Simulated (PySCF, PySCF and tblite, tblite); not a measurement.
# C₅H₁₁ClSi: a path driven as ring inversion, and NMR exchange, part 2 of 4

PySCF and tblite. Atoms count from 0.

## 11. Shieldings, start: BP86/pcSseg-1

The job: settings as JSON, then the geometry in Å.

```
{"job": {"kind": "nmr", "xc": "BP86", "basis": "pcSseg-1", "pop": false}, "charge": 0, "multiplicity": 1}
Cl     3.056998     1.712742    -0.081071
Si     1.396162     0.766655     0.598343
C     -0.176623     1.620795    -0.036650
C     -1.380484     0.690184     0.109892
C     -1.182437    -0.646123    -0.602922
C     -0.133506    -1.539373     0.056665
C      1.286629    -0.995734    -0.100797
H      1.452256     0.761772     2.063960
H     -0.374491     2.552237     0.495778
H     -0.062654     1.886437    -1.090352
H     -2.267644     1.180482    -0.300124
H     -1.569863     0.504052     1.169582
H     -2.136355    -1.179472    -0.614191
H     -0.895802    -0.461173    -1.640979
H     -0.368748    -1.640796     1.118716
H     -0.189412    -2.536851    -0.387871
H      1.549432    -0.998397    -1.161424
H      1.987784    -1.671121     0.391789
```

The program printed:

```text
coarse grid: 15504 points
cycle   1  E = -946.7514240778  dE =  4.882e-01  |g| = 6.768e-01  |ddm| = 3.826e+00
cycle   2  E = -946.5491675150  dE =  2.023e-01  |g| = 1.103e+00  |ddm| = 1.682e+00
cycle   3  E = -946.8724309839  dE = -3.233e-01  |g| = 1.209e-01  |ddm| = 1.172e+00
cycle   4  E = -946.8760503368  dE = -3.619e-03  |g| = 3.513e-02  |ddm| = 1.992e-01
cycle   5  E = -946.8762985558  dE = -2.482e-04  |g| = 1.018e-02  |ddm| = 5.221e-02
cycle   6  E = -946.8763271925  dE = -2.864e-05  |g| = 2.570e-03  |ddm| = 1.681e-02
cycle   7  E = -946.8763289518  dE = -1.759e-06  |g| = 5.683e-04  |ddm| = 3.477e-03
final grid: 138808 points
cycle   8  E = -946.9307364299  dE = -6.473e-05  |g| = 7.064e-03  |ddm| = 3.370e-02
cycle   9  E = -946.9307209274  dE =  1.550e-05  |g| = 9.949e-03  |ddm| = 1.457e-02
cycle  10  E = -946.9307456234  dE = -2.470e-05  |g| = 1.588e-03  |ddm| = 1.009e-02
cycle  11  E = -946.9307462184  dE = -5.949e-07  |g| = 3.709e-04  |ddm| = 2.160e-03
cycle  12  E = -946.9307461359  dE =  8.244e-08  |g| = 6.956e-05  |ddm| = 5.438e-04
cycle  13  E = -946.9307461371  dE = -1.153e-09  |g| = 1.743e-05  |ddm| = 1.058e-04
cycle  14  E = -946.9307461372  dE = -8.140e-11  |g| = 4.652e-06  |ddm| = 2.580e-05
converged SCF energy = -946.9307461372

GIAO shielding tensors (ppm)
atom      isotropic    diamagn.    paramagn.     s11        s22        s33       span
  0 Cl     948.121    1147.566    -199.444    924.550    934.318    985.496     60.946
  1 Si     328.590     878.715    -550.126    283.759    337.632    364.379     80.620
  2 C      159.328     251.943     -92.615    149.669    151.270    177.047     27.378
  3 C      151.336     248.237     -96.901    141.753    145.945    166.309     24.556
  4 C      147.572     248.536    -100.963    141.352    149.408    151.957     10.605
  5 C      151.328     248.257     -96.929    141.719    145.939    166.326     24.606
  6 C      159.286     251.943     -92.657    149.582    151.287    176.989     27.407
  7 H       26.364      28.540      -2.176     22.555     25.322     31.213      8.658
  8 H       30.228      29.455       0.773     25.547     28.847     36.291     10.743
  9 H       30.711      31.176      -0.465     27.048     29.959     35.127      8.079
 10 H       29.482      29.855      -0.374     23.796     28.151     36.498     12.702
 11 H       30.358      31.492      -1.133     26.947     28.772     35.356      8.409
 12 H       29.854      30.177      -0.322     24.828     28.300     36.435     11.607
 13 H       30.589      32.071      -1.483     27.815     28.878     35.072      7.257
 14 H       30.359      31.497      -1.138     26.955     28.770     35.351      8.397
 15 H       29.480      29.860      -0.380     23.794     28.149     36.496     12.703
 16 H       30.709      31.178      -0.469     27.053     29.952     35.122      8.069
 17 H       30.226      29.457       0.769     25.547     28.842     36.290     10.743
```

Wall time 27 s (1 thread of Intel Xeon 6975P-C, shared host); peak memory 0.7 GiB.

This run: HOMO -6.65 eV, LUMO -0.20 eV; dipole 2.12 D.

## 12. Shieldings, saddle of leg 2: BP86/pcSseg-1

The job: settings as JSON, then the geometry in Å.

```
{"job": {"kind": "nmr", "xc": "BP86", "basis": "pcSseg-1", "pop": false}, "charge": 0, "multiplicity": 1}
Cl     2.660377     1.012846    -1.326040
Si     1.505224     0.804087     0.325471
C     -0.189059     1.636218     0.078382
C     -1.304743     0.617199     0.317369
C     -1.215084    -0.571424    -0.638963
C      0.020120    -1.483043    -0.465821
C      1.034038    -1.018795     0.584783
H      2.252121     1.340410     1.465812
H     -0.321173     2.477824     0.758916
H     -0.287533     2.036444    -0.932369
H     -2.273867     1.101271     0.167965
H     -1.272782     0.269315     1.351046
H     -2.119372    -1.172277    -0.519602
H     -1.227415    -0.177282    -1.657755
H     -0.311322    -2.490794    -0.203506
H      0.537440    -1.560599    -1.424105
H      1.903069    -1.676135     0.537151
H      0.609960    -1.145264     1.581266
```

The program printed:

```text
coarse grid: 15504 points
cycle   1  E = -946.7437390698  dE =  4.812e-01  |g| = 6.762e-01  |ddm| = 3.857e+00
cycle   2  E = -946.5361698212  dE =  2.076e-01  |g| = 1.111e+00  |ddm| = 1.700e+00
cycle   3  E = -946.8647502707  dE = -3.286e-01  |g| = 1.195e-01  |ddm| = 1.193e+00
cycle   4  E = -946.8682660435  dE = -3.516e-03  |g| = 3.481e-02  |ddm| = 1.903e-01
cycle   5  E = -946.8685132010  dE = -2.472e-04  |g| = 1.046e-02  |ddm| = 5.356e-02
cycle   6  E = -946.8685440946  dE = -3.089e-05  |g| = 2.404e-03  |ddm| = 1.763e-02
cycle   7  E = -946.8685456516  dE = -1.557e-06  |g| = 7.378e-04  |ddm| = 3.369e-03
final grid: 138808 points
cycle   8  E = -946.9228864312  dE = -7.247e-05  |g| = 6.940e-03  |ddm| = 4.121e-02
cycle   9  E = -946.9228701458  dE =  1.629e-05  |g| = 1.003e-02  |ddm| = 1.424e-02
cycle  10  E = -946.9228956273  dE = -2.548e-05  |g| = 1.509e-03  |ddm| = 1.008e-02
cycle  11  E = -946.9228960536  dE = -4.263e-07  |g| = 3.497e-04  |ddm| = 1.995e-03
cycle  12  E = -946.9228960845  dE = -3.093e-08  |g| = 7.108e-05  |ddm| = 5.227e-04
cycle  13  E = -946.9228960857  dE = -1.258e-09  |g| = 1.545e-05  |ddm| = 1.078e-04
cycle  14  E = -946.9228960858  dE = -5.480e-11  |g| = 6.013e-06  |ddm| = 2.308e-05
converged SCF energy = -946.9228960858

GIAO shielding tensors (ppm)
atom      isotropic    diamagn.    paramagn.     s11        s22        s33       span
  0 Cl     961.741    1148.406    -186.665    899.207    965.568   1020.447    121.240
  1 Si     322.218     878.969    -556.751    270.196    333.543    362.914     92.718
  2 C      161.304     252.369     -91.065    150.663    157.131    176.119     25.456
  3 C      158.464     247.943     -89.479    152.637    160.828    161.926      9.289
  4 C      155.359     247.663     -92.304    146.925    155.349    163.802     16.877
  5 C      163.456     246.953     -83.497    148.777    165.622    175.969     27.192
  6 C      169.596     252.072     -82.476    161.361    171.519    175.909     14.548
  7 H       26.178      28.031      -1.853     22.055     24.550     31.930      9.875
  8 H       30.249      29.673       0.576     25.487     28.321     36.940     11.452
  9 H       31.013      30.998       0.015     27.080     29.872     36.087      9.007
 10 H       29.888      29.861       0.027     24.216     28.177     37.272     13.056
 11 H       30.328      31.977      -1.649     27.400     27.927     35.658      8.258
 12 H       29.821      30.268      -0.447     24.162     28.565     36.735     12.573
 13 H       30.235      31.428      -1.194     26.425     28.836     35.443      9.018
 14 H       29.613      29.951      -0.338     23.415     28.599     36.826     13.410
 15 H       29.733      30.839      -1.106     25.987     28.326     34.885      8.898
 16 H       30.831      29.568       1.263     26.950     28.239     37.303     10.353
 17 H       30.830      31.578      -0.748     26.712     28.572     37.206     10.494
```

It took 32 s on 1 thread of Intel Xeon 6975P-C, shared host; peak memory 0.71 GiB.

Key values: HOMO -6.69 eV, LUMO -0.05 eV; dipole 1.94 D.

The fields below are evaluated on a grid from the run's orbitals.

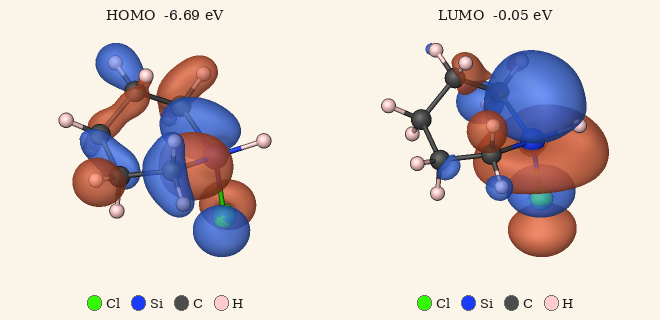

Frontier orbitals at BP86/pcSseg-1; each surface holds 70 % of the orbital's density, blue and red mark the sign.

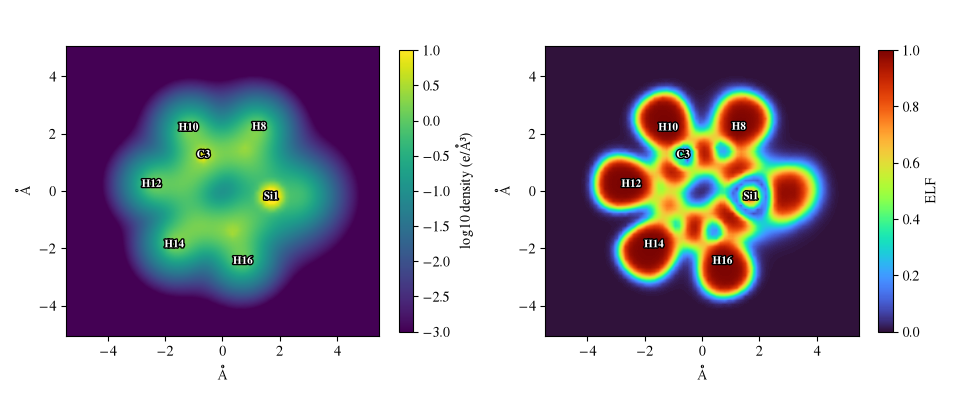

Density (left) and ELF (right) in a plane through or near 7 of the atoms.

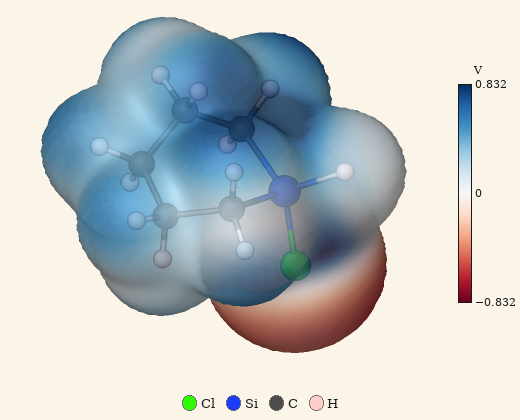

The potential that a unit positive charge feels on the 0.002 e/bohr³ surface, from -0.59 V near Cl0 to 0.83 V near H7.

## 13. Shieldings, end: BP86/pcSseg-1

The job: settings as JSON, then the geometry in Å.

```
{"job": {"kind": "nmr", "xc": "BP86", "basis": "pcSseg-1", "pop": false}, "charge": 0, "multiplicity": 1}
Cl     2.434248     1.164730    -1.387404
Si     1.542652     0.666253     0.363670
C     -0.129255     1.561685     0.504487
C     -1.176735     0.899750    -0.393363
C     -1.347553    -0.589551    -0.098125
C     -0.145067    -1.430889    -0.523054
C      1.087815    -1.180404     0.348034
H      2.459880     1.009611     1.452163
H     -0.480147     1.530155     1.537016
H     -0.042293     2.615868     0.237557
H     -0.890546     1.025434    -1.440422
H     -2.138415     1.401619    -0.254391
H     -1.524634    -0.727344     0.971694
H     -2.231771    -0.951393    -0.628824
H     -0.415539    -2.489064    -0.467586
H      0.094890    -1.209276    -1.565744
H      1.914011    -1.793067    -0.015576
H      0.875092    -1.516306     1.363994
```

The program printed:

```text
coarse grid: 15504 points
cycle   1  E = -946.7506998923  dE =  4.866e-01  |g| = 6.773e-01  |ddm| = 3.838e+00
cycle   2  E = -946.5429486624  dE =  2.078e-01  |g| = 1.112e+00  |ddm| = 1.711e+00
cycle   3  E = -946.8725118123  dE = -3.296e-01  |g| = 1.155e-01  |ddm| = 1.198e+00
cycle   4  E = -946.8758050438  dE = -3.293e-03  |g| = 3.396e-02  |ddm| = 1.881e-01
cycle   5  E = -946.8760408314  dE = -2.358e-04  |g| = 1.032e-02  |ddm| = 5.365e-02
cycle   6  E = -946.8760712435  dE = -3.041e-05  |g| = 2.335e-03  |ddm| = 1.779e-02
cycle   7  E = -946.8760726549  dE = -1.411e-06  |g| = 7.297e-04  |ddm| = 3.282e-03
final grid: 138808 points
cycle   8  E = -946.9307444041  dE = -6.516e-05  |g| = 6.726e-03  |ddm| = 3.530e-02
cycle   9  E = -946.9307287652  dE =  1.564e-05  |g| = 9.827e-03  |ddm| = 1.394e-02
cycle  10  E = -946.9307531968  dE = -2.443e-05  |g| = 1.390e-03  |ddm| = 9.908e-03
cycle  11  E = -946.9307535445  dE = -3.477e-07  |g| = 3.345e-04  |ddm| = 1.896e-03
cycle  12  E = -946.9307535729  dE = -2.836e-08  |g| = 6.787e-05  |ddm| = 5.115e-04
cycle  13  E = -946.9307535740  dE = -1.156e-09  |g| = 1.548e-05  |ddm| = 1.044e-04
cycle  14  E = -946.9307535741  dE = -5.912e-11  |g| = 5.954e-06  |ddm| = 2.165e-05
converged SCF energy = -946.9307535741

GIAO shielding tensors (ppm)
atom      isotropic    diamagn.    paramagn.     s11        s22        s33       span
  0 Cl     974.193    1148.626    -174.432    899.073    999.170   1024.337    125.264
  1 Si     329.211     878.965    -549.754    274.073    336.977    376.584    102.510
  2 C      160.554     251.990     -91.436    152.589    161.697    167.376     14.787
  3 C      153.872     247.981     -94.109    142.737    151.773    167.106     24.369
  4 C      147.129     248.350    -101.221    141.158    148.745    151.484     10.327
  5 C      153.843     247.942     -94.099    142.775    151.690    167.064     24.288
  6 C      160.598     251.996     -91.398    152.724    161.778    167.291     14.567
  7 H       26.337      27.857      -1.519     21.980     24.752     32.280     10.301
  8 H       30.883      31.152      -0.269     27.080     28.902     36.667      9.587
  9 H       30.487      29.632       0.854     26.662     28.012     36.787     10.125
 10 H       29.999      31.532      -1.533     26.954     29.070     33.973      7.019
 11 H       29.601      29.983      -0.382     23.982     28.141     36.679     12.697
 12 H       30.650      31.979      -1.329     27.358     29.178     35.413      8.055
 13 H       29.791      30.225      -0.434     24.750     28.234     36.390     11.641
 14 H       29.603      29.980      -0.377     23.984     28.143     36.680     12.696
 15 H       30.001      31.523      -1.523     26.961     29.042     34.000      7.039
 16 H       30.485      29.632       0.853     26.659     28.017     36.779     10.119
 17 H       30.884      31.149      -0.266     27.076     28.902     36.673      9.597
```

It took 27 s on 1 thread of Intel Xeon 6975P-C, shared host; peak memory 0.72 GiB.

Key values: HOMO -6.66 eV, LUMO 0.04 eV; dipole 1.90 D.

## 14. Single-point energy, saddle of leg 1: BP86/pcSseg-1

The job: settings as JSON, then the geometry in Å.

```
{"job": {"kind": "sp", "xc": "BP86", "basis": "pcSseg-1", "pop": false}, "charge": 0, "multiplicity": 1}
Cl     2.472794     1.263282    -1.410097
Si     1.446598     0.831019     0.288553
C     -0.268008     1.657723     0.231022
C     -1.375619     0.603392     0.202306
C     -1.050269    -0.512327    -0.790026
C     -0.132535    -1.580136    -0.193574
C      1.173577    -1.049562     0.431270
H      2.258555     1.313194     1.410369
H     -0.417309     2.321184     1.082970
H     -0.350625     2.279642    -0.662250
H     -2.320869     1.078470    -0.071237
H     -1.501882     0.172292     1.197721
H     -1.972547    -1.002298    -1.111727
H     -0.583660    -0.076233    -1.676478
H     -0.696038    -2.122590     0.569406
H      0.107236    -2.296636    -0.981729
H      2.023198    -1.573711    -0.007405
H      1.187402    -1.306706     1.490905
```

The program printed:

```text
coarse grid: 15504 points
cycle   1  E = -946.7435050747  dE =  4.788e-01  |g| = 6.740e-01  |ddm| = 3.845e+00
cycle   2  E = -946.5472531146  dE =  1.963e-01  |g| = 1.091e+00  |ddm| = 1.674e+00
cycle   3  E = -946.8639720148  dE = -3.167e-01  |g| = 1.161e-01  |ddm| = 1.163e+00
cycle   4  E = -946.8672968806  dE = -3.325e-03  |g| = 3.396e-02  |ddm| = 1.862e-01
cycle   5  E = -946.8675319019  dE = -2.350e-04  |g| = 1.011e-02  |ddm| = 5.248e-02
cycle   6  E = -946.8675610633  dE = -2.916e-05  |g| = 2.329e-03  |ddm| = 1.768e-02
cycle   7  E = -946.8675624904  dE = -1.427e-06  |g| = 7.300e-04  |ddm| = 3.409e-03
final grid: 138808 points
cycle   8  E = -946.9224879882  dE = -6.335e-05  |g| = 7.035e-03  |ddm| = 3.244e-02
cycle   9  E = -946.9224707961  dE =  1.719e-05  |g| = 1.029e-02  |ddm| = 1.470e-02
cycle  10  E = -946.9224978881  dE = -2.709e-05  |g| = 1.456e-03  |ddm| = 1.033e-02
cycle  11  E = -946.9224983176  dE = -4.295e-07  |g| = 3.362e-04  |ddm| = 1.990e-03
cycle  12  E = -946.9224983461  dE = -2.851e-08  |g| = 7.252e-05  |ddm| = 5.064e-04
cycle  13  E = -946.9224983474  dE = -1.309e-09  |g| = 1.487e-05  |ddm| = 1.114e-04
cycle  14  E = -946.9224983474  dE = -5.252e-11  |g| = 5.854e-06  |ddm| = 2.272e-05
converged SCF energy = -946.9224983474
```

Wall time 19 s (1 thread of Intel Xeon 6975P-C, shared host); peak memory 0.48 GiB.

This run: HOMO -6.70 eV, LUMO -0.12 eV; dipole 2.06 D.

Single-point energy, minimum 1: BP86/pcSseg-1:

The job: settings as JSON, then the geometry in Å.

```
{"job": {"kind": "sp", "xc": "BP86", "basis": "pcSseg-1", "pop": false}, "charge": 0, "multiplicity": 1}
Cl     2.363536     1.040934    -1.590859
Si     1.471340     0.823558     0.216623
C     -0.248097     1.647164     0.230710
C     -1.344280     0.577691     0.259143
C     -1.072113    -0.511648    -0.777764
C     -0.046969    -1.557098    -0.316372
C      1.076928    -1.001445     0.571746
H      2.379628     1.379764     1.222473
H     -0.363979     2.309768     1.088515
H     -0.382995     2.266440    -0.657790
H     -2.310220     1.045084     0.052535
H     -1.404084     0.130389     1.252898
H     -2.002236    -1.027047    -1.027295
H     -0.714886    -0.029126    -1.690654
H     -0.563580    -2.349211     0.231649
H      0.391407    -2.015026    -1.205024
H      1.956447    -1.637825     0.474782
H      0.771600    -1.069554     1.616973
```

The program printed:

```text
coarse grid: 15504 points
cycle   1  E = -946.7438065151  dE =  4.843e-01  |g| = 6.760e-01  |ddm| = 3.861e+00
cycle   2  E = -946.5372137350  dE =  2.066e-01  |g| = 1.109e+00  |ddm| = 1.700e+00
cycle   3  E = -946.8648243106  dE = -3.276e-01  |g| = 1.190e-01  |ddm| = 1.196e+00
cycle   4  E = -946.8683155886  dE = -3.491e-03  |g| = 3.450e-02  |ddm| = 1.922e-01
cycle   5  E = -946.8685586638  dE = -2.431e-04  |g| = 1.045e-02  |ddm| = 5.486e-02
cycle   6  E = -946.8685900547  dE = -3.139e-05  |g| = 2.385e-03  |ddm| = 1.860e-02
cycle   7  E = -946.8685913279  dE = -1.273e-06  |g| = 7.670e-04  |ddm| = 3.509e-03
final grid: 138808 points
cycle   8  E = -946.9233016542  dE = -7.196e-05  |g| = 7.163e-03  |ddm| = 4.121e-02
cycle   9  E = -946.9232839147  dE =  1.774e-05  |g| = 1.041e-02  |ddm| = 1.477e-02
cycle  10  E = -946.9233114014  dE = -2.749e-05  |g| = 1.541e-03  |ddm| = 1.046e-02
cycle  11  E = -946.9233118786  dE = -4.772e-07  |g| = 3.609e-04  |ddm| = 2.124e-03
cycle  12  E = -946.9233118770  dE =  1.591e-09  |g| = 7.513e-05  |ddm| = 5.288e-04
cycle  13  E = -946.9233118785  dE = -1.422e-09  |g| = 1.580e-05  |ddm| = 1.171e-04
cycle  14  E = -946.9233118785  dE = -5.798e-11  |g| = 6.288e-06  |ddm| = 2.447e-05
converged SCF energy = -946.9233118785
```

It took 19 s on 1 thread of Intel Xeon 6975P-C, shared host; peak memory 0.48 GiB.

Key values: HOMO -6.69 eV, LUMO 0.00 eV; dipole 1.93 D.

[end of part 2 of 4]
